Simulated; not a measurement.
# B2SbN: how the settings move a single-point run, part 2 of 2

Question: which choices in the input matter for B2SbN? The cell is built on a prototype (ordering on zincblende) and needn't be the phase found in nature.

Reference level DFT, PBE, plane waves, PAW. Earlier steps stand in the parts before.

### Step 5. Variant: xc r2scan

The input, input.yaml:

```yaml
crystal:
  lattice:
    - [1.6237561298, 0.9374760386, 5.3228133991]
    - [-1.6237561298, 0.9374760386, 5.3228133991]
    - [0.0, -1.8749520772, 5.3228133991]
  atoms:
    - { symbol: "N", position: [0.0059703811, 0.0059703811, 0.0059703811] }
    - { symbol: Sb, position: [0.5004286975, 0.5004286975, 0.5004286975] }
    - { symbol: B, position: [0.6419502601, 0.6419502601, 0.6419502601] }
    - { symbol: B, position: [0.1016506613, 0.1016506613, 0.1016506613] }
kpoints:
  mp_grid: { grid: [6, 6, 6] }
hamiltonian:
  xc: r2scan
scf:
  occupations: { method: fermi_dirac, width: 0.02 }
  n_extra_bands: 5
output:
  forces: true
  stress: true
  eigenvalues: true
```

Launch:

```
$ dft run input.yaml --threads 4 --pin off --max-ram 3686MiB --backend cpu --events-out ev --progress --plain --runs-dir out
```

Output:

```text
Warning: RAYON_NUM_THREADS=4 ignored (pool sized by the plan → 4); use --threads N
basis.fft_grid_basis auto: the FFT boxes are laid along the combinations [[1, 0, -1], [0, 1, -1], [0, 0, 1]] of the cell's own vectors, 3.248, 3.248 and 5.643 Å long. The dense box has 24×24×45 points. Along the cell's own vectors, as sized, it would have 45×45×45, 3.52 times as many. Of the 6 symmetry operations that the crystal satisfies within crystal.symmetry.tolerance (time reversal apart; of a slab, those that keep its plane) the dense box along the cell's own vectors carries 6, and the one as laid loses 4 of those. basis.fft_grid_basis: typed keeps the cell's own vectors: state it where this run's energies or levels are differenced outside the engine with another run's, or held beside a run that keeps those vectors.
scf.n_extra_bands = 5 over 13 filled bands (N_el = 26.0): the run solves 18 bands
Engine: dft, aarch64-unknown-linux-gnu
Pseudopotentials: kind: paw
Pseudopotential: N, paw, valence charge 5, recommended cutoff 500 eV (meta_gga), N.paw
Pseudopotential: Sb, paw, valence charge 15, recommended cutoff 500 eV (meta_gga), Sb.paw
Pseudopotential: B, paw, valence charge 3, recommended cutoff 500 eV (meta_gga), B.paw
Functional definition: r2SCAN
  parameter k0 = 0.174
  parameter k1 = 0.065
  parameter a1 = 4.9479
  exchange = r2scan_x(k0 = k0, k1 = k1, a1 = a1)
  correlation = r2scan_c
Crystal: 4 atoms, lattice volume = 48.615 Å³
Basis set: ecut = 500 eV, 1219 PW (Γ), FFT grids on a1−a3, a2−a3, a3, exchange–correlation on 96×96×180 points (64 copies of the dense FFT grid, shifted against one another)
Bands: 18, of which v1, the nominal top of the filled ones, is band 13 counted from 1 (12 counted from 0)
Symmetry: 6 space group operations
Space group: R3m (ITA 160), of the structure as read, at distance tolerance 3.6e-5 Å
k-points: 32 of 216 (time reversal used)
Non-local potential: N, projectors of the file, l = 0: 2, l = 1: 2, l = 2: 1
Non-local potential: Sb, projectors of the file, l = 0: 2, l = 1: 2, l = 2: 2, l = 3: 2
Non-local potential: B, projectors of the file, l = 0: 2, l = 1: 2, l = 2: 1
PAW form: soft (Blöchl's): semilocal exchange-correlation on the pseudo side does not see the compensation charge
PAW frozen core: N, regenerated for the run's functional (the file was generated under x = pbe(κ = 0.804, μ = 0.2195149727645171), c = pbe(β = 0.06672455060314922))
PAW frozen core: Sb, regenerated for the run's functional (the file was generated under x = pbe(κ = 0.804, μ = 0.2195149727645171), c = pbe(β = 0.06672455060314922))
PAW frozen core: B, regenerated for the run's functional (the file was generated under x = pbe(κ = 0.804, μ = 0.2195149727645171), c = pbe(β = 0.06672455060314922))
PAW one-centre angular grid: N, 302 points (default); XC on 160 Gauss nodes
PAW one-centre angular grid: Sb, 590 points (default); XC on 160 Gauss nodes
PAW one-centre angular grid: B, 302 points (default); XC on 160 Gauss nodes
Initial density: superposition of atomic densities (neutral atoms: chi_scale 0, normalization atom), corrected by the library's trained network
Initial wavefunctions: pseudopotential atomic-orbital guess
Functional: x = r2scan, c = r2scan; τ floored in thin density (d = 2e-4 eV/Å³)
SCF iter   1: F=—  HF=-7193.901597 eV  |F-HF|=—  |Δ(HF+E_count)|=         —  Δρ=1.03e-2  dr2=1.02e-1  dr2_τ=2.24e-1  ethr=1.77e-3  ⟨swp⟩=6.2  Hψ=3247  notcnv=0
preconditioner: auto → none  [insulator: Δε(μ)=0.100 eV  Ē_g=11.847 eV  σ=0.020 eV  W_gap=0.54  n_scr=16 (ndim 8)  ℏωp=21.3 eV  f_vac=0.000  D(μ)=0.86/eV (n_scr^D=2)  ε∞_Penn≈4.2]
SCF iter   2: F=—  HF=-7193.980161 eV  |F-HF|=—  |Δ(HF+E_count)|=   7.86e-2  Δρ=8.52e-3  dr2=1.18e-1  dr2_τ=2.66e-3  ethr=3.91e-4  ⟨swp⟩=4.0  Hψ=1479  notcnv=0  defer=19
SCF iter   3: F=—  HF=-7193.955445 eV  |F-HF|=—  |Δ(HF+E_count)|=   2.47e-2  Δρ=3.87e-3  dr2=6.32e-3  dr2_τ=2.90e-4  ethr=3.91e-4  ⟨swp⟩=2.2  Hψ=845  notcnv=0  defer=19
SCF iter   4: F=—  HF=-7193.955552 eV  |F-HF|=—  |Δ(HF+E_count)|=   1.06e-4  Δρ=1.52e-3  dr2=1.07e-3  dr2_τ=1.07e-4  ethr=2.43e-5  ⟨swp⟩=2.1  Hψ=960  notcnv=0  defer=19
SCF iter   5: F=—  HF=-7193.955661 eV  |F-HF|=—  |Δ(HF+E_count)|=   1.09e-4  Δρ=6.16e-4  dr2=2.12e-4  dr2_τ=1.76e-5  ethr=4.11e-6  ⟨swp⟩=2.0  Hψ=776  notcnv=0  defer=19
SCF iter   6: F=—  HF=-7193.955642 eV  |F-HF|=—  |Δ(HF+E_count)|=   1.92e-5  Δρ=2.16e-4  dr2=2.37e-5  dr2_τ=4.58e-7  ethr=8.17e-7  ⟨swp⟩=2.1  Hψ=684  notcnv=0  defer=19
SCF iter   7: F=—  HF=-7193.955645 eV  |F-HF|=—  |Δ(HF+E_count)|=   2.62e-6  Δρ=7.94e-5  dr2=5.28e-6  dr2_τ=2.26e-7  ethr=9.12e-8  ⟨swp⟩=2.3  Hψ=780  notcnv=0  defer=19
SCF iter   8: F=—  HF=-7193.955644 eV  |F-HF|=—  |Δ(HF+E_count)|=   1.93e-7  Δρ=2.31e-5  dr2=3.35e-7  dr2_τ=3.38e-9  ethr=2.03e-8  ⟨swp⟩=1.1  Hψ=559  notcnv=0  defer=19
SCF iter   9: F=-7193.955644 eV  HF=-7193.955644 eV  |F-HF|=3.23e-9  |Δ(HF+E_count)|=   2.23e-8  Δρ=3.93e-6  dr2=6.93e-9  dr2_τ=1.86e-10  ethr=3.85e-10  ⟨swp⟩=7.8  Hψ=2242  notcnv=0
SCF 1 converged in 9 iterations: F = -7193.955644 eV  dr2 = 6.93e-9
SCF converged after 9 iterations
Free energy (F): -7193.955644 eV
Harris-Foulkes:  -7193.955644 eV  (|F-HF|=3.23e-9)
Internal energy: -7193.953119 eV  (E = F + TS)
E sigma→0 (E₀):  -7193.954382 eV
Entropy (-TS):   -0.002526 eV (-0.631 meV/atom)
Fermi energy:    11.754391 eV
--- Per-component energies (eV) ---
  E_band       = -133.961704
  E_kinetic    = 427.376903
  E_local      = -1831.116551  (includes V_loc(G=0)·N_el)
  E_nonlocal   = 433.766220
  E_hartree    = 811.596584
  E_xc         = -247.268175
  E_vxc        = -266.509071  (∫ρ·V_xc dr)
  E_paw        = -4892.927598  (= ΣΔE_a)
  E_vpaw       = -536.346080  (= ΣTr[D̂ρ^β])
  E_aug_tail   = 0.000013  (compensation charges beyond the density's cutoff)
  E_vtau       = 15.676267  (kinetic-family band-sum trace: ∫τ·v_τ [+ j·A + Jᵃ·Aᵃ] dr)
  E_ewald      = -1895.820104
  E_core_change = 0.439588  (= ΣΔE_core)
  E_smearing   = -0.002526  (= −TS)
  E_closure    = 0.000000  (closes the sum)
  Σ components = -7193.955644   (vs F -7193.955644, Δ=0.00e0)
--- Forces (eV/Å), atoms counted from 1 ---
  atom   1  N      0.00000000    -0.00000000    -0.02481192
  atom   2  Sb     0.00000000    -0.00000000    -0.03581513
  atom   3  B      0.00000000     0.00000000    -0.02466979
  atom   4  B      0.00000000    -0.00000000     0.08531629
  max |Σ_I F_I| component: 1.94e-5 eV/Å
--- Stress (GPa, compression-positive) ---
       -0.123613       0.000000       0.000000
        0.000000      -0.123613      -0.000000
        0.000000      -0.000000       0.030098
  P = ⅓ Tr σ = -0.0724 GPa (-0.724 kbar)
--- Band table (eV; the first three rows and the last of 32) ---
  k-point 0: bands = ["-18.8333", "-18.8333", "-18.8149", "-18.7225", "-18.7225", "-7.5821", "-2.8876", "1.0264", "6.8026", "6.8026", "8.6032", "10.3360", "12.6727", "12.6727", "14.7189", "14.7189", "15.1778", "17.1018"]
  k-point 1: bands = ["-18.8445", "-18.8060", "-18.7916", "-18.7357", "-18.7215", "-7.3048", "-2.4826", "1.4348", "5.2296", "6.4415", "8.1818", "9.9450", "11.3952", "11.7783", "14.1836", "15.3510", "15.6739", "16.8625"]
  k-point 2: bands = ["-18.8686", "-18.7732", "-18.7708", "-18.7327", "-18.6995", "-6.6591", "-1.3476", "2.1357", "3.7249", "5.8434", "5.8902", "7.0992", "9.8947", "12.5527", "14.1841", "15.8938", "16.8041", "17.1260"]
  k-point 31: bands = ["-18.8333", "-18.8333", "-18.8141", "-18.7225", "-18.7225", "-7.4154", "-3.7866", "3.7074", "5.3684", "6.8607", "6.8607", "11.3893", "12.0003", "12.0003", "14.6258", "15.4875", "15.4875", "17.5215"]
```

Run time: 2.7 s. Hardware: 4 threads of Arm Neoverse V1, shared host; peak memory 0.46 GiB.

After a change of functional the difference of the totals has no physical meaning; the pressure goes from 1.5 to -0.1 GPa and the largest force goes from 0.22 to 0.09 eV/Å. At this fixed cell a lower pressure means that this functional prefers a smaller volume than the reference.

### Step 6. Changed: xc pbesol

The input, input.yaml:

```yaml
crystal:
  lattice:
    - [1.6237561298, 0.9374760386, 5.3228133991]
    - [-1.6237561298, 0.9374760386, 5.3228133991]
    - [0.0, -1.8749520772, 5.3228133991]
  atoms:
    - { symbol: "N", position: [0.0059703811, 0.0059703811, 0.0059703811] }
    - { symbol: Sb, position: [0.5004286975, 0.5004286975, 0.5004286975] }
    - { symbol: B, position: [0.6419502601, 0.6419502601, 0.6419502601] }
    - { symbol: B, position: [0.1016506613, 0.1016506613, 0.1016506613] }
kpoints:
  mp_grid: { grid: [6, 6, 6] }
hamiltonian:
  xc: pbesol
scf:
  occupations: { method: fermi_dirac, width: 0.02 }
  n_extra_bands: 5
output:
  forces: true
  stress: true
  eigenvalues: true
```

Launch:

```
$ dft run input.yaml --threads 4 --pin off --max-ram 3686MiB --backend cpu --events-out ev --progress --plain --runs-dir out
```

Output:

```text
Warning: RAYON_NUM_THREADS=4 ignored (pool sized by the plan → 4); use --threads N
basis.fft_grid_basis auto: the FFT boxes are laid along the combinations [[1, 0, -1], [0, 1, -1], [0, 0, 1]] of the cell's own vectors, 3.248, 3.248 and 5.643 Å long. The dense box has 24×24×40 points. Along the cell's own vectors, as sized, it would have 40×40×40, 2.78 times as many. Of the 6 symmetry operations that the crystal satisfies within crystal.symmetry.tolerance (time reversal apart; of a slab, those that keep its plane) the dense box along the cell's own vectors carries 6, and the one as laid loses 4 of those. basis.fft_grid_basis: typed keeps the cell's own vectors: state it where this run's energies or levels are differenced outside the engine with another run's, or held beside a run that keeps those vectors.
scf.n_extra_bands = 5 over 13 filled bands (N_el = 26.0): the run solves 18 bands
Engine: dft, aarch64-unknown-linux-gnu
Pseudopotentials: kind: paw
Pseudopotential: N, paw, valence charge 5, recommended cutoff 420 eV (normal), N.paw
Pseudopotential: Sb, paw, valence charge 15, recommended cutoff 420 eV (normal), Sb.paw
Pseudopotential: B, paw, valence charge 3, recommended cutoff 420 eV (normal), B.paw
Functional definition: PBEsol
  exchange = pbesol_x
  correlation = pbesol_c
Crystal: 4 atoms, lattice volume = 48.615 Å³
Basis set: ecut = 420 eV, 971 PW (Γ), FFT grids on a1−a3, a2−a3, a3, exchange–correlation on 48×48×80 points (8 copies of the dense FFT grid, shifted against one another)
Bands: 18, of which v1, the nominal top of the filled ones, is band 13 counted from 1 (12 counted from 0)
Symmetry: 6 space group operations
Space group: R3m (ITA 160), of the structure as read, at distance tolerance 3.6e-5 Å
k-points: 32 of 216 (time reversal used)
Non-local potential: N, projectors of the file, l = 0: 2, l = 1: 2, l = 2: 1
Non-local potential: Sb, projectors of the file, l = 0: 2, l = 1: 2, l = 2: 2, l = 3: 2
Non-local potential: B, projectors of the file, l = 0: 2, l = 1: 2, l = 2: 1
PAW form: soft (Blöchl's): semilocal exchange-correlation on the pseudo side does not see the compensation charge
PAW frozen core: N, regenerated for the run's functional, and the local potential with it (the file was generated under x = pbe(κ = 0.804, μ = 0.2195149727645171), c = pbe(β = 0.06672455060314922))
PAW frozen core: Sb, regenerated for the run's functional, and the local potential with it (the file was generated under x = pbe(κ = 0.804, μ = 0.2195149727645171), c = pbe(β = 0.06672455060314922))
PAW frozen core: B, regenerated for the run's functional, and the local potential with it (the file was generated under x = pbe(κ = 0.804, μ = 0.2195149727645171), c = pbe(β = 0.06672455060314922))
PAW one-centre angular grid: N, 110 points (default); XC on 64 Gauss nodes
PAW one-centre angular grid: Sb, 590 points (default); XC on 64 Gauss nodes
PAW one-centre angular grid: B, 110 points (default); XC on 64 Gauss nodes
Initial density: superposition of atomic densities (neutral atoms: chi_scale 0, normalization atom), corrected by the library's trained network
Initial wavefunctions: pseudopotential atomic-orbital guess
Functional: x = pbesol(κ = 0.804, μ = 0.12345679012345678), c = pbesol(β = 0.046)
SCF iter   1: F=—  HF=-7089.085191 eV  |F-HF|=—  |Δ(HF+E_count)|=         —  Δρ=1.14e-2  dr2=1.16e-1  ethr=1.77e-3  ⟨swp⟩=6.1  Hψ=3197  notcnv=0
preconditioner: auto → none  [insulator: Δε(μ)=0.084 eV  Ē_g=11.016 eV  σ=0.020 eV  W_gap=0.67  n_scr=16 (ndim 8)  ℏωp=21.3 eV  f_vac=0.000  D(μ)=1.21/eV (n_scr^D=2)  ε∞_Penn≈4.7]
SCF iter   2: F=—  HF=-7089.061573 eV  |F-HF|=—  |Δ(HF+E_count)|=   2.36e-2  Δρ=3.56e-3  dr2=1.10e-2  ethr=4.46e-4  ⟨swp⟩=2.1  Hψ=982  notcnv=0  defer=18
SCF iter   3: F=—  HF=-7089.059874 eV  |F-HF|=—  |Δ(HF+E_count)|=   1.70e-3  Δρ=1.25e-3  dr2=6.62e-4  ethr=4.23e-5  ⟨swp⟩=2.3  Hψ=823  notcnv=0  defer=18
SCF iter   4: F=—  HF=-7089.059827 eV  |F-HF|=—  |Δ(HF+E_count)|=   4.76e-5  Δρ=3.59e-4  dr2=5.19e-5  ethr=2.55e-6  ⟨swp⟩=2.7  Hψ=1001  notcnv=0  defer=18
SCF iter   5: F=—  HF=-7089.059828 eV  |F-HF|=—  |Δ(HF+E_count)|=   9.13e-7  Δρ=8.98e-5  dr2=5.31e-6  ethr=1.99e-7  ⟨swp⟩=2.8  Hψ=928  notcnv=0  defer=18
SCF iter   6: F=—  HF=-7089.059828 eV  |F-HF|=—  |Δ(HF+E_count)|=   3.87e-7  Δρ=2.82e-5  dr2=8.97e-7  ethr=2.04e-8  ⟨swp⟩=2.2  Hψ=758  notcnv=0  defer=18
SCF iter   7: F=-7089.059828 eV  HF=-7089.059828 eV  |F-HF|=2.47e-9  |Δ(HF+E_count)|=   2.26e-7  Δρ=8.48e-6  dr2=2.11e-8  ethr=3.85e-10  ⟨swp⟩=5.3  Hψ=2671  notcnv=0
SCF 1 converged in 7 iterations: F = -7089.059828 eV  dr2 = 2.11e-8
SCF converged after 7 iterations
Free energy (F): -7089.059828 eV
Harris-Foulkes:  -7089.059828 eV  (|F-HF|=2.47e-9)
Internal energy: -7089.057495 eV  (E = F + TS)
E sigma→0 (E₀):  -7089.058661 eV
Entropy (-TS):   -0.002333 eV (-0.583 meV/atom)
Fermi energy:    11.573762 eV
--- Per-component energies (eV) ---
  E_band       = -120.826379
  E_kinetic    = 427.730293
  E_local      = -1831.402192  (includes V_loc(G=0)·N_el)
  E_nonlocal   = 435.932125
  E_hartree    = 808.019283
  E_xc         = -258.709267
  E_vxc        = -246.053451  (∫ρ·V_xc dr)
  E_paw        = -4775.197091  (= ΣΔE_a)
  E_vpaw       = -523.074164  (= ΣTr[D̂ρ^β])
  E_aug_tail   = 0.000080  (compensation charges beyond the density's cutoff)
  E_ewald      = -1895.820104
  E_core_change = 0.389378  (= ΣΔE_core)
  E_smearing   = -0.002333  (= −TS)
  E_closure    = 0.000000  (closes the sum)
  Σ components = -7089.059828   (vs F -7089.059828, Δ=0.00e0)
--- Forces (eV/Å), atoms counted from 1 ---
  atom   1  N     -0.00000000    -0.00000000    -0.13606170
  atom   2  Sb     0.00000000    -0.00000000     0.22321877
  atom   3  B     -0.00000000     0.00000000     0.14765316
  atom   4  B      0.00000000    -0.00000000    -0.23487950
  max |Σ_I F_I| component: 6.93e-5 eV/Å
--- Stress (GPa, compression-positive) ---
       -3.287201       0.000000       0.000000
        0.000000      -3.287201      -0.000000
        0.000000      -0.000000      -1.598111
  P = ⅓ Tr σ = -2.7242 GPa (-27.242 kbar)
--- Band table (eV; the first three rows and the last of 32) ---
  k-point 0: bands = ["-18.0271", "-18.0271", "-18.0115", "-17.9265", "-17.9265", "-6.5372", "-2.3395", "1.4510", "6.9530", "6.9530", "8.6670", "10.2898", "12.4523", "12.4523", "14.3214", "14.3214", "14.8221", "16.5355"]
  k-point 1: bands = ["-18.0374", "-18.0016", "-17.9899", "-17.9390", "-17.9260", "-6.2574", "-1.9615", "1.8580", "5.4395", "6.6023", "8.2852", "9.8759", "11.2600", "11.6160", "13.8239", "14.9162", "15.2045", "16.3359"]
  k-point 2: bands = ["-18.0595", "-17.9733", "-17.9685", "-17.9361", "-17.9063", "-5.5996", "-0.9001", "2.5844", "3.9530", "6.0088", "6.0249", "7.2506", "9.8460", "12.2705", "13.8443", "15.3759", "16.2933", "16.5690"]
  k-point 31: bands = ["-18.0272", "-18.0272", "-18.0108", "-17.9265", "-17.9265", "-6.3472", "-3.2353", "4.0108", "5.6191", "7.0080", "7.0080", "11.2413", "11.8102", "11.8102", "14.2836", "15.0419", "15.0419", "16.9092"]
```

Wall time 0.98 s (4 threads of Arm Neoverse V1, shared host); peak memory 0.35 GiB.

A change of functional puts the total energy on another scale; the pressure goes from 1.5 to -2.7 GPa. At this fixed cell a lower pressure means that this functional prefers a smaller volume than the reference.

### Step 7. Comparison

What follows sums up all 2 parts.

```csv
run,ending,energy change,pressure (GPa),gap (eV),force (eV/Å),cycles,time
reference,converged,0,1.5,0.00,0.22,8,0.99 s
1: dr2_threshold 1.0e-12,converged,0.0 meV/atom,1.5,0.00,0.22,13,1.3 s
"2: mp_grid.grid [4, 4, 4]",converged,+6.5 meV/atom,1.4,0.00,0.29,6,0.53 s
3: xc r2scan,converged,not comparable,-0.1,0.00,0.09,9,2.7 s
4: xc pbesol,converged,not comparable,-2.7,0.00,0.23,7,0.98 s
```

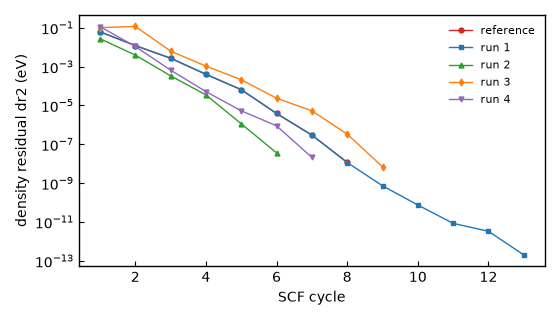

Residual by cycle in the longest SCF loop of each run; runs are numbered as in the table.

**Reading.** Of the converged runs whose energies compare with the reference's, «mp_grid.grid [4, 4, 4]» moves the energy most (+6.5 meV/atom) and «dr2_threshold 1.0e-12» least (0.0 meV/atom). Of the variants the dearest is «xc r2scan» (2.7 s), the cheapest «mp_grid.grid [4, 4, 4]» (0.53 s), on a shared host.
